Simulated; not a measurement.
# The honeycomb AlN monolayer between two gates

Wanted: Fermi level and gate voltage of the honeycomb AlN monolayer as it is charged.

Calculated with an electronic-structure code; plane-wave DFT, PBE-D3(BJ), built-in PAW.

**1. The starting structure**

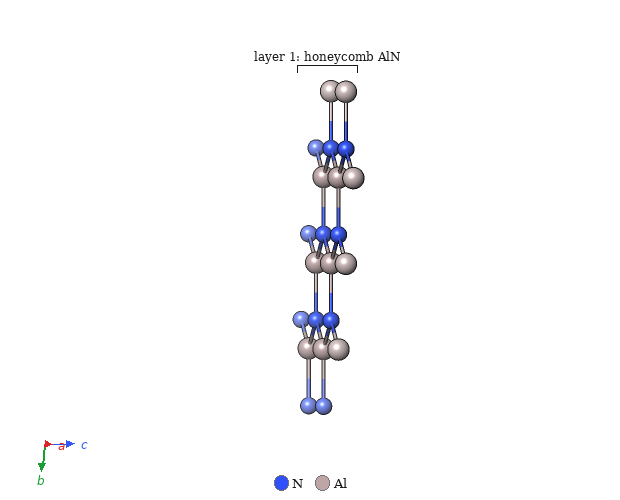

Start, viewed from the side, with the c axis across the page; nitrogen blue, aluminium light grey. 2×3×1 cells are drawn. Some periodic images of atoms are drawn too.

The cell holds 2 atoms: 1 N and 1 Al. Its edges and angles: a = 3.130 Å, b = 3.130 Å, c = 31.000 Å, α = 90.0°, β = 90.0°, γ = 120.0°. Vacuum lies along c.

**2. Relaxing the slab**

The starting cell is a guess, so the in-plane lattice and the atoms are relaxed first, with the slab cut off from its images along the normal.

File input.yaml:

```yaml
crystal:
  lattice:
    - [3.13, 0.0, 0.0]
    - [-1.565, 2.7106595138, 0.0]
    - [0.0, 0.0, 31.0]
  atoms:
    - { symbol: "N", position: [0.6666666667, 0.3333333333, 0.5] }
    - { symbol: Al, position: [0.3333333333, 0.6666666667, 0.5] }
  periodic: [true, true, false]
kpoints:
  mp_grid: { grid: [12, 12, 1] }
hamiltonian:
  xc: pbe
  dispersion: d3bj
scf:
  occupations: { method: fermi_dirac, width: 0.05 }
  convergence: { dr2_threshold: 1.0e-09 }
relax:
  f_tol: 0.004
  max_steps: 90
  cell: {}
output:
  write_potential: true
  write_density: true
  volumetric_format: npy
```

The run is started by

```
> dft run input.yaml --threads 2 --pin off --max-ram 4096MiB --backend cpu --events-out ev --progress --plain --runs-dir out
```

Numbers of over 12 decimals in the logs are rounded to 6 here.

The log of the run:

```text
Warning: relax.cell: scf.convergence.dr2_threshold = 1e-9 eV is looser than the 2e-10 eV advised for a relaxation that steers and ends on the stress (1e-10 eV for each atom of the cell: 2). What an SCF threshold leaves in a stress goes as its square root, and in the free energy as the threshold itself, and one threshold admits the most on a small cell: [figures from the program's tests cut] Set scf.convergence.dr2_threshold to 2e-10 eV or tighter. The threshold is an SCF's pass mark: one that does not reach it within its budget of iterations ends unconverged, or closes short of it on a stop that the run arms, and scf.convergence.dr2_threshold's page says what that costs each kind of run
Engine: dft, aarch64-unknown-linux-gnu
Pseudopotentials: kind: paw
Pseudopotential: N, paw, valence charge 5, recommended cutoff 420 eV (normal), N.paw
Pseudopotential: Al, paw, valence charge 3, recommended cutoff 420 eV (normal), Al.paw
Functional definition: PBE
  parameter kappa = 0.804
  parameter beta = 0.066725
  exchange = pbe_x(kappa = kappa, mu = beta*pi^2/3)
  correlation = pbe_c(beta = beta)
Crystal: 2 atoms, lattice volume = 263.015 Å³
Basis set: ecut = 420 eV, 5119 PW (Γ), exchange–correlation on 48×48×432 points (8 copies of the dense FFT grid, shifted against one another)
Bands: 8, of which v1, the nominal top of the filled ones, is band 4 counted from 1 (3 counted from 0)
Symmetry: 12 space group operations
Space group: P-6m2 (ITA 187), of the structure as read, at distance tolerance 6.4e-5 Å
k-points: 19 of 144 (time reversal used)
Non-local potential: N, projectors of the file, l = 0: 2, l = 1: 2, l = 2: 1
Non-local potential: Al, projectors of the file, l = 0: 2, l = 1: 2, l = 2: 1
PAW form: soft (Blöchl's): semilocal exchange-correlation on the pseudo side does not see the compensation charge
PAW one-centre angular grid: N, 110 points (default); XC on 64 Gauss nodes
PAW one-centre angular grid: Al, 110 points (default); XC on 64 Gauss nodes
Initial density: superposition of atomic densities (neutral atoms: chi_scale 0, normalization atom), corrected by the library's trained network
Initial wavefunctions: pseudopotential atomic-orbital guess
Functional: x = pbe(κ = 0.804, μ = 0.219515), c = pbe(β = 0.066725)
SCF iter   1: F=—  HF=-923.414336 eV  |F-HF|=—  |Δ(HF+E_count)|=         —  Δρ=6.65e-4  dr2=9.33e-4  ethr=1.77e-3  ⟨swp⟩=8.4  Hψ=1631  notcnv=0
preconditioner: auto → none  [insulator: Δε(μ)=2.925 eV  Ē_g=11.330 eV  σ=0.050 eV  W_gap=1.00  n_scr=14 (ndim 8)  ℏωp=6.5 eV  f_vac=0.828  D(μ)=0.00/eV (n_scr^D=0)  ε∞_Penn≈1.3]
SCF iter   2: F=—  HF=-923.416133 eV  |F-HF|=—  |Δ(HF+E_count)|=   1.80e-3  Δρ=3.41e-4  dr2=2.41e-4  ethr=1.17e-5  ⟨swp⟩=3.4  Hψ=510  notcnv=0
SCF iter   3: F=—  HF=-923.417285 eV  |F-HF|=—  |Δ(HF+E_count)|=   1.15e-3  Δρ=2.75e-4  dr2=2.28e-4  ethr=3.01e-6  ⟨swp⟩=3.2  Hψ=333  notcnv=0
SCF iter   4: F=—  HF=-923.417324 eV  |F-HF|=—  |Δ(HF+E_count)|=   3.89e-5  Δρ=2.11e-5  dr2=1.33e-6  ethr=2.85e-6  ⟨swp⟩=3.0  Hψ=307  notcnv=0
SCF iter   5: F=—  HF=-923.417232 eV  |F-HF|=—  |Δ(HF+E_count)|=   9.13e-5  Δρ=7.71e-6  dr2=1.46e-7  ethr=1.67e-8  ⟨swp⟩=3.3  Hψ=414  notcnv=0
SCF iter   6: F=—  HF=-923.417233 eV  |F-HF|=—  |Δ(HF+E_count)|=   3.46e-7  Δρ=2.63e-6  dr2=2.17e-8  ethr=1.83e-9  ⟨swp⟩=2.9  Hψ=266  notcnv=0
SCF iter   7: F=-923.417233 eV  HF=-923.417233 eV  |F-HF|=6.48e-10  |Δ(HF+E_count)|=   1.28e-8  Δρ=2.73e-7  dr2=2.68e-10  ethr=1.25e-11  ⟨swp⟩=8.9  Hψ=1042  notcnv=0
SCF 1 converged in 7 iterations: F = -923.417233 eV  dr2 = 2.68e-10
  greatest PAW one-centre occupation: 0.790 electrons in one spin orbital (limit 2), on the N atom at site 0 (counted from 0), in its partial waves of l = 0
relax step   1: F+E_penalty+E_count = -923.41723283 eV  Δ(F+E_penalty+E_count) = +0.000e0 eV  max|allowed force component| = 9.252e-17 eV/Å  Δτ_max = 0.0000 Å  P = -0.565 N/m  Ω = 263.015 Å³  fix = [c, alpha, beta]  reactions: c -0.000 N/m  (7 SCF iters, accepted)
Crystal: 2 atoms, lattice volume = 262.390 Å³
Basis set: ecut = 420 eV, 5095 PW (Γ), exchange–correlation on 48×48×432 points (8 copies of the dense FFT grid, shifted against one another)
Initial density: handed on by an earlier stage of this run
Initial wavefunctions: those handed on with the density
iter 1 solved again at ethr=3.28e-6 eV; its pass at ethr=3.10e-3 eV (dr2=2.62e-4 eV) is discarded
SCF iter   1: F=—  HF=-923.418122 eV  |F-HF|=—  |Δ(HF+E_count)|=         —  Δρ=2.68e-4  dr2=2.58e-4  ethr=3.28e-6  ⟨swp⟩=1.4  Hψ=1153  notcnv=0
preconditioner: auto → none  [insulator: Δε(μ)=2.921 eV  Ē_g=11.442 eV  σ=0.050 eV  W_gap=1.00  n_scr=14 (ndim 8)  ℏωp=6.5 eV  f_vac=0.835  D(μ)=0.00/eV (n_scr^D=0)  ε∞_Penn≈1.3]
SCF iter   2: F=—  HF=-923.418069 eV  |F-HF|=—  |Δ(HF+E_count)|=   5.24e-5  Δρ=1.96e-4  dr2=8.80e-5  ethr=3.22e-6  ⟨swp⟩=2.0  Hψ=248  notcnv=0
SCF iter   3: F=—  HF=-923.417941 eV  |F-HF|=—  |Δ(HF+E_count)|=   1.28e-4  Δρ=3.23e-5  dr2=2.06e-6  ethr=1.10e-6  ⟨swp⟩=3.1  Hψ=279  notcnv=0
SCF iter   4: F=—  HF=-923.417939 eV  |F-HF|=—  |Δ(HF+E_count)|=   2.04e-6  Δρ=5.62e-6  dr2=6.24e-8  ethr=2.57e-8  ⟨swp⟩=2.4  Hψ=247  notcnv=0
SCF iter   5: F=—  HF=-923.417939 eV  |F-HF|=—  |Δ(HF+E_count)|=   1.80e-7  Δρ=1.45e-6  dr2=6.56e-9  ethr=7.80e-10  ⟨swp⟩=2.9  Hψ=276  notcnv=0
SCF iter   6: F=-923.417939 eV  HF=-923.417939 eV  |F-HF|=2.90e-10  |Δ(HF+E_count)|=   1.49e-9  Δρ=3.73e-7  dr2=3.89e-10  ethr=1.25e-11  ⟨swp⟩=9.5  Hψ=826  notcnv=0
SCF 2 converged in 6 iterations: F = -923.417939 eV  dr2 = 3.89e-10
relax step   2: F+E_penalty+E_count = -923.41793911 eV  Δ(F+E_penalty+E_count) = -7.063e-4 eV  max|allowed force component| = 1.850e-17 eV/Å  Δτ_max = 0.0000 Å  P = -0.317 N/m  Ω = 262.390 Å³  energy of the carried Pulay correction = +1.505e-4 eV  fix = [c, alpha, beta]  reactions: c -0.000 N/m  (6 SCF iters, accepted)
Crystal: 2 atoms, lattice volume = 261.593 Å³
Basis set: ecut = 420 eV, 5071 PW (Γ), exchange–correlation on 48×48×432 points (8 copies of the dense FFT grid, shifted against one another)
iter 1 solved again at ethr=5.36e-6 eV; its pass at ethr=3.10e-3 eV (dr2=4.29e-4 eV) is discarded
SCF iter   1: F=—  HF=-923.418614 eV  |F-HF|=—  |Δ(HF+E_count)|=         —  Δρ=3.44e-4  dr2=4.22e-4  ethr=5.36e-6  ⟨swp⟩=1.4  Hψ=1160  notcnv=0
preconditioner: auto → none  [insulator: Δε(μ)=2.938 eV  Ē_g=11.462 eV  σ=0.050 eV  W_gap=1.00  n_scr=14 (ndim 8)  ℏωp=6.5 eV  f_vac=0.835  D(μ)=0.00/eV (n_scr^D=0)  ε∞_Penn≈1.3]
SCF iter   2: F=—  HF=-923.418530 eV  |F-HF|=—  |Δ(HF+E_count)|=   8.35e-5  Δρ=2.51e-4  dr2=1.43e-4  ethr=5.28e-6  ⟨swp⟩=2.0  Hψ=235  notcnv=0
SCF iter   3: F=—  HF=-923.418492 eV  |F-HF|=—  |Δ(HF+E_count)|=   3.80e-5  Δρ=4.18e-5  dr2=3.41e-6  ethr=1.78e-6  ⟨swp⟩=3.1  Hψ=278  notcnv=0
SCF iter   4: F=—  HF=-923.418382 eV  |F-HF|=—  |Δ(HF+E_count)|=   1.10e-4  Δρ=7.98e-6  dr2=1.31e-7  ethr=4.27e-8  ⟨swp⟩=2.5  Hψ=256  notcnv=0
SCF iter   5: F=—  HF=-923.418384 eV  |F-HF|=—  |Δ(HF+E_count)|=   2.36e-6  Δρ=1.66e-6  dr2=8.57e-9  ethr=1.64e-9  ⟨swp⟩=2.8  Hψ=263  notcnv=0
SCF iter   6: F=-923.418384 eV  HF=-923.418384 eV  |F-HF|=2.84e-10  |Δ(HF+E_count)|=   1.73e-9  Δρ=3.75e-7  dr2=3.89e-10  ethr=1.25e-11  ⟨swp⟩=10.2  Hψ=895  notcnv=0
SCF 3 converged in 6 iterations: F = -923.418384 eV  dr2 = 3.89e-10
relax step   3: F+E_penalty+E_count = -923.41838403 eV  Δ(F+E_penalty+E_count) = -4.449e-4 eV  max|allowed force component| = 1.110e-16 eV/Å  Δτ_max = 0.0000 Å  P = +0.004 N/m  Ω = 261.593 Å³  energy of the carried Pulay correction = +3.430e-4 eV  fix = [c, alpha, beta]  reactions: c +0.000 N/m  (6 SCF iters, accepted)
Initial wavefunctions: pseudopotential atomic-orbital guess (no wavefunctions were taken with the density)
iter 1 solved again at ethr=2.19e-7 eV; its pass at ethr=3.10e-3 eV (dr2=1.75e-5 eV) is discarded
SCF iter   1: F=—  HF=-923.418148 eV  |F-HF|=—  |Δ(HF+E_count)|=         —  Δρ=8.88e-6  dr2=2.72e-8  ethr=2.19e-7  ⟨swp⟩=5.1  Hψ=2323  notcnv=0
preconditioner: auto → none  [insulator: Δε(μ)=2.921 eV  Ē_g=11.438 eV  σ=0.050 eV  W_gap=1.00  n_scr=14 (ndim 8)  ℏωp=6.5 eV  f_vac=0.835  D(μ)=0.00/eV (n_scr^D=0)  ε∞_Penn≈1.3]
SCF iter   2: F=—  HF=-923.418042 eV  |F-HF|=—  |Δ(HF+E_count)|=   1.05e-4  Δρ=4.56e-6  dr2=8.72e-9  ethr=3.40e-10  ⟨swp⟩=3.5  Hψ=304  notcnv=0
SCF iter   3: F=—  HF=-923.418042 eV  |F-HF|=—  |Δ(HF+E_count)|=   2.93e-8  Δρ=1.80e-6  dr2=3.75e-9  ethr=1.09e-10  ⟨swp⟩=2.4  Hψ=232  notcnv=0
SCF iter   4: F=-923.418042 eV  HF=-923.418042 eV  |F-HF|=5.68e-12  |Δ(HF+E_count)|=   2.52e-9  Δρ=2.67e-7  dr2=8.97e-11  ethr=1.25e-11  ⟨swp⟩=11.8  Hψ=1328  notcnv=0
SCF 4 converged in 4 iterations: F = -923.418042 eV  dr2 = 8.97e-11
relax step   4: F+E_penalty+E_count = -923.41804232 eV  Δ(F+E_penalty+E_count) = +3.417e-4 eV  max|allowed force component| = 1.203e-16 eV/Å  Δτ_max = 0.0000 Å  P = -0.005 N/m  Ω = 261.593 Å³  fix = [c, alpha, beta]  reactions: c -0.000 N/m  stress off target by 5.24e-3 N/m on what of the cell is left free  SCF on the basis re-selected at this cell (its energy is not comparable with the rows above)  (4 SCF iters)
basis re-selected at this cell: Δ(F+E_penalty+E_count) = +3.417e-4 eV, ΔP = -0.009 N/m vs the last step (what re-selecting the basis moved, of the pressure what is left beyond the Pulay correction that the steps carried, after the strain that the cell walked since its last selection, with what the two solves' SCF thresholds leave and, on support functions, any second-order correction that the steps lacked; it is no m [...]
WARN: The output density's exchange-correlation potential varies sharply where the density is thin. Do not read a vacuum level from v_tot or v_xc, or from such a field of the output density. On a cell that repeats whose density bears no net charge and no dipole along the vacuum's axis use v_es (v_loc + v_h of the components); under efield.dipole_correction with no amplitude use v_es + v_field, which holds any externa [...]
SCF converged after 4 iterations
Free energy (F): -923.418042 eV
Harris-Foulkes:  -923.418042 eV  (|F-HF|=5.68e-12)
Internal energy: -923.418042 eV  (E = F + TS)
E sigma→0 (E₀):  -923.418042 eV
Fermi energy:    -3.824908 eV
--- Per-component energies (eV) ---
  E_band       = -80.326625
  E_kinetic    = 155.937152
  E_local      = -5160.014223  (includes V_loc(G=0)·N_el)
  E_nonlocal   = 56.030994
  E_hartree    = 2498.275904
  E_xc         = -100.115089
  E_vxc        = -105.526884  (∫ρ·V_xc dr)
  E_paw        = -595.214610  (= ΣΔE_a)
  E_vpaw       = -23.305417  (= ΣTr[D̂ρ^β])
  E_aug_tail   = 0.000095  (compensation charges beyond the density's cutoff)
  E_ewald      = 2221.866582
  E_disp       = -0.184848  (pairwise vdW)
  E_smearing   = -0.000000  (= −TS)
  E_closure    = -0.000000  (closes the sum)
  Σ components = -923.418042   (vs F -923.418042, Δ=0.00e0)
--- Forces (eV/Å), atoms counted from 1 ---
  atom   1  N      0.00000000     0.00000000     0.00000000
  atom   2  Al     0.00000000    -0.00000000     0.00000000
  max |Σ_I F_I| component: 5.55e-17 eV/Å
--- 2D stress c σ (N/m, compression-positive) ---
       -0.005240       0.000000       0.000000
        0.000000      -0.005240       0.000000
        0.000000       0.000000       0.000000
  P = ½ c Tr σ = -0.0052 N/m
--- Band table (eV; the first three rows and the last of 19) ---
  k-point 0: bands = ["-19.0066", "-7.5804", "-6.0299", "-6.0299", "-2.3993", "-0.4530 (-0.4535°)", "0.0719", "0.3010"]
  k-point 1: bands = ["-18.9319", "-7.4852", "-6.4124", "-6.0855", "-2.1399", "-0.3388 (-0.3391°)", "0.2265", "0.4362"]
  k-point 2: bands = ["-18.7179", "-7.2936", "-7.2081", "-6.2320", "-1.5441", "-0.0218 (-0.0219°)", "0.6736", "0.8376"]
  k-point 18: bands = ["-17.4246", "-9.1450", "-8.9254", "-5.3203", "0.7360", "2.7977", "2.9920", "3.8468"]
  ° read free of the cell's end (the report's vacuum.weakly_bound_levels)
--- Relaxed structure (3 steps of the walk, 3 accepted, 1 SCFs on fresh bases) ---
  F+E_penalty+E_count = -923.41804232 eV   max|allowed force component| = 1.203e-16 eV/Å   (the final SCF, on the basis selected at the relaxed cell)
  cell:  # Å, volume = 261.5931 Å³
    - [3.121526, 0, 0.0]
    - [-1.560763, 2.703321, 0.0]
    - [0.0, 0.0, 31.0]
  atoms:
    - { symbol: N, position: [0.666667, 0.333333, 0.5] }
    - { symbol: Al, position: [0.333333, 0.666667, 0.5] }
```

It took 15 s on 2 threads of Arm Neoverse N1, shared host; peak memory 0.43 GiB; 28 s of CPU time.

Relaxation path:

```tsv
step	energy less that of the first step (eV)	largest force component (eV/Å)	volume (Å³)
1	0.0000	0.0000	263.02
2	-0.0007	0.0000	262.39
3	-0.0012	0.0000	261.59
4*	-0.0008	0.0000	261.59
```

Relaxation steps marked * repeat the geometry before them on a plane-wave basis chosen anew for their cell, so energy and pressure can jump there.

Forces are held to the 12 operations that the run works with; a distortion that breaks them can't arise in this run.

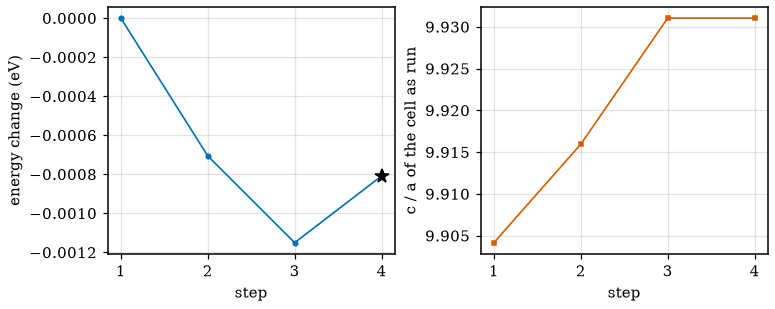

Energy and cell shape along the relaxation. Stars mark steps on a basis chosen anew.

```tsv
cell as run	before	after	change
a (Å)	3.130	3.122	-0.3 %
b (Å)	3.130	3.122	-0.3 %
```

The relaxed structure:

```cif
data_structure
_symmetry_space_group_name_H-M 'P 1'
_symmetry_Int_Tables_number 1
_cell_length_a 3.1215
_cell_length_b 3.1215
_cell_length_c 31.0000
_cell_angle_alpha 90.000
_cell_angle_beta 90.000
_cell_angle_gamma 120.000
_cell_volume 261.59
loop_
_atom_site_label
_atom_site_type_symbol
_atom_site_fract_x
_atom_site_fract_y
_atom_site_fract_z
_atom_site_occupancy
N1 N 0.66667 0.33333 0.50000 1
Al2 Al 0.33333 0.66667 0.50000 1
```

Numbers from this step:

```
gap on the k-mesh : 2.921 eV
```

The lattice constant a goes from 3.130 to 3.122 Å.

(Continued in part 2 of 3.)

[Logs are printed without paths, hosts, clocks, repeated set-up lines and the standing remarks that a program may print on its own settings, such as how far it seeks lower states.]

[Hosts, paths, dates, database ids (printed as entryN), source tags and the programs' standing remarks are cut or masked in the printed files.]

[Maps of the electrostatic potential energy from the program leave out the sawtooth potential of an applied field or a dipole correction, so their vacuum need not be flat; planar profiles and work functions include it.]
